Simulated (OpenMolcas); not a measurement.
# NO+ (nitrosonium) at 6 levels

Wanted: a comparison of 6 runs (HF/3-21G, HF/def2-SVP, B3LYP/6-31G*, TPSS/6-31+G*, MP2/pcseg-1, RI-MP2/cc-pVDZ) of NO+ (nitrosonium). 

The calculation is run with OpenMolcas 26.06.

11 further runs of the same task are left out: 4 for a known fault of the program, 7 set aside as unsound or not needed.

## (1) The structure to begin with

NO+ has 2 atoms, charge +1, and is taken as a singlet. SMILES: `N#[O+]`. The bond length is the measured one.

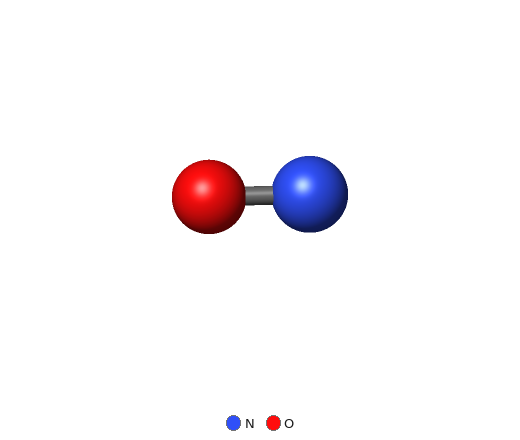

The structure, seen from a chosen angle (nitrogen blue, oxygen red).

## (2) Energy and forces at HF/3-21G (run 1)

mol.input

```
&GATEWAY
  BasLib
  $CurrDir
  Coord
  2
  angstrom
  N        0.000000       0.000000       0.000000
  O        0.000000       0.000000       1.063220
  Basis
  3-21G
  Group
  NoSym

&SEWARD

&SCF
  Charge
  1
  Thresholds
  1e-10 1e-07 1e-07 1e-05
  PrOrbitals
  1 1

&ALASKA
```

The basis set 3-21G is read from a file made from the Basis Set Exchange's data (not shown).

The run is started by

```sh
$ export MOLCAS_MEM=1860
$ pymolcas mol.input > mol.log
```

Output:

```text
--- Start Module: gateway ---
[...]
--- Stop Module: gateway /rc=_RC_ALL_IS_WELL_ ---
[...]
      Basis functions           18
[...]
--- Start Module: scf ---
[...]
       Convergence after  14 Iterations
[...]
::    Total SCF energy                               -128.1368079758
[...]
      Total spin, S                                     0.0000000000
[...]
      Total electronic charge=   14.000000
      Total            charge=    1.000000
[...]
      Dipole Moment (debye):
      Origin of the operator (angstrom)=    0.0000    0.0000    0.5669
                   X= -3.6940E-16               Y=  6.3195E-16               Z= -9.2515E-01           Total=  9.2515E-01
      Center of Charge (angstrom)
[...]
--- Stop Module: scf /rc=_RC_ALL_IS_WELL_ ---
--- Start Module: alaska ---
[...]
 *              Molecular gradients               *
 **************************************************
  Irreducible representation: a
 ------------------------------------------------------------------------------------------
                              X                       Y                       Z
 ------------------------------------------------------------------------------------------
  N1               -5.13673469866888E-16    3.93778233497492E-16   -5.66471930168699E-02
  O2                5.13673469866888E-16   -3.93778233497493E-16    5.66471930168699E-02
 ------------------------------------------------------------------------------------------
--- Stop Module: alaska /rc=_RC_ALL_IS_WELL_ ---
[...]
```

Wall time 1.9 s (1 thread of Arm Neoverse V1, shared host); peak memory 0.37 GiB.

## (3) Energy and gradient at HF/def2-SVP (run 2)

mol.input, as its differences from that of step 2:

```diff
@@ -1 +1,4 @@
+* NO Hartree-Fock
+>>> EXPORT MOLCAS_PRINT=2
+
 &GATEWAY
@@ -9,3 +12,3 @@
   Basis
-  3-21G
+  def2-SVP
   Group
@@ -21,3 +24,3 @@
   PrOrbitals
-  1 1
+  0
```

The basis set def2-SVP is read from a file made from the Basis Set Exchange's data (not shown).

The run is started by

```sh
$ export MOLCAS_MEM=1860
$ pymolcas mol.input > mol.log
```

Output:

```text
--- Start Module: gateway ---
[...]
--- Stop Module: gateway /rc=_RC_ALL_IS_WELL_ ---
[...]
      Basis functions           28
[...]
--- Start Module: scf ---
[...]
       Convergence after  14 Iterations
[...]
::    Total SCF energy                               -128.8007495250
[...]
      Total spin, S                                     0.0000000000
[...]
      Total electronic charge=   14.000000
      Total            charge=    1.000000
[...]
      Dipole Moment (debye):
      Origin of the operator (angstrom)=    0.0000    0.0000    0.5669
                   X= -2.1436E-16               Y=  5.7242E-17               Z= -7.1974E-01           Total=  7.1974E-01
      Center of Charge (angstrom)
[...]
--- Stop Module: scf /rc=_RC_ALL_IS_WELL_ ---
--- Start Module: alaska ---
[...]
 *              Molecular gradients               *
 **************************************************
  Irreducible representation: a
 ------------------------------------------------------------------------------------------
                              X                       Y                       Z
 ------------------------------------------------------------------------------------------
  N1                2.30889610226288E-15    3.11216750828977E-15   -1.26851940557728E-01
  O2               -2.30889610226288E-15   -3.11216750828977E-15    1.26851940557735E-01
 ------------------------------------------------------------------------------------------
--- Stop Module: alaska /rc=_RC_ALL_IS_WELL_ ---
[...]
```

It took 1.9 s on 1 thread of Arm Neoverse V1, shared host; peak memory 0.37 GiB.

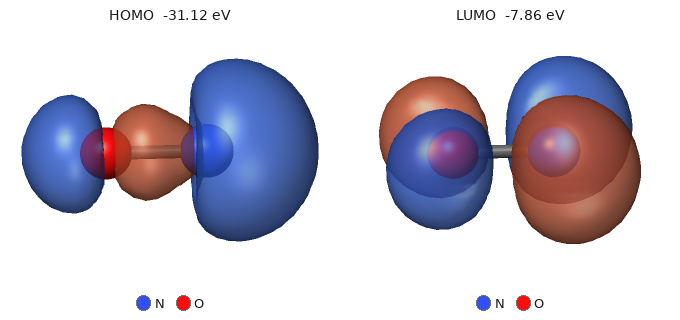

Frontier orbitals of this run, surfaces at ±0.2 Å^-3/2.

Runs 3 to 5 aren't shown in full; the table further down has their settings and results.

## (4) A single-point energy at RI-MP2/cc-pVDZ (RICD fitting) (run 6)

geom.xyz

```xyz
2

N      0.000000     0.000000     0.000000
O      0.000000     0.000000     1.063220
```

job.input

```
&GATEWAY
 COORD = geom.xyz
 BASIS = cc-pVDZ
 GROUP = NoSym
 RICD
 ACD

&SEWARD

&SCF
 CHARGE = 1
 PRORBITALS = 0

&MBPT2
 FROZEN = 2
```

The run is started by

```sh
$ export MOLCAS_MEM=1860
$ pymolcas job.input > job.log
```

Output:

```text
--- Start Module: gateway ---
[...]
--- Stop Module: gateway /rc=_RC_ALL_IS_WELL_ ---
[...]
      Basis functions           28
[...]
--- Start Module: scf ---
[...]
       Convergence after  13 Iterations
[...]
::    Total SCF energy                               -128.9269496526
[...]
      Total spin, S                                     0.0000000000
[...]
      Total electronic charge=   14.000000
      Total            charge=    1.000000
[...]
      Dipole Moment (debye):
      Origin of the operator (angstrom)=    0.0000    0.0000    0.5669
                   X=  6.0206E-16               Y= -3.8657E-16               Z= -7.2088E-01           Total=  7.2088E-01
      Center of Charge (angstrom)
[...]
--- Stop Module: scf /rc=_RC_ALL_IS_WELL_ ---
--- Start Module: mbpt2 ---
[...]
WARNING!
Default frozen orbitals as non valence orbitals is overwritten by user input.
Default values:   2
[...]
       Reference weight ( Cref**2 )         =        0.90237
::    Total MBPT2 energy                             -129.2641761703
[...]
--- Stop Module: mbpt2 /rc=_RC_ALL_IS_WELL_ ---
[...]
```

Wall time 1.8 s (1 thread of Arm Neoverse V1, shared host).

## (5) All runs side by side

```
run                               level  Cartesian functions  integration grid  energy (Eh)  HOMO energy (eV)  LUMO energy (eV)  HOMO–LUMO gap (eV)  wall time
  1                            HF/3-21G                   no                 –  -128.136808            -31.18             -8.45               22.73      1.9 s
  2                         HF/def2-SVP                   no                 –  -128.800750            -31.12             -7.86               23.27      1.9 s
  3  B3LYP/6-31G* (Cartesian functions)                  yes         UltraFine  -129.529487            -25.08            -13.55               11.52      5.1 s
  4  TPSS/6-31+G* (spherical functions)                   no         UltraFine  -129.556361            -23.39            -14.44                8.94      7.2 s
  5                         MP2/pcseg-1                   no                 –  -129.210353            -31.13             -7.77               23.36      1.8 s
  6       RI-MP2/cc-pVDZ (RICD fitting)                   no                 –  -129.264176            -31.07             -7.68               23.39      1.8 s
```

## (6) Summary of results

| quantity | value |
| --- | --- |
| run 6: total energy | -129.26418 Eh |
| run 6: HOMO energy (Hartree–Fock orbitals) | -31.07 eV |
| run 6: LUMO energy (Hartree–Fock orbitals) | -7.68 eV |
| run 6: HOMO–LUMO gap (Hartree–Fock orbitals) | 23.39 eV |
| run 6: correlation energy (2 core orbitals frozen) | -337.2 mEh |

**Reading.** Over runs 1, 2, 3, 4 the HOMO–LUMO gap runs from 8.94 eV (TPSS/6-31+G*) to 23.27 eV (HF/def2-SVP). The two ends differ in method and basis. Totals of different functionals can't be ranked against each other. All runs together took 20 s, the longest 7.2 s.
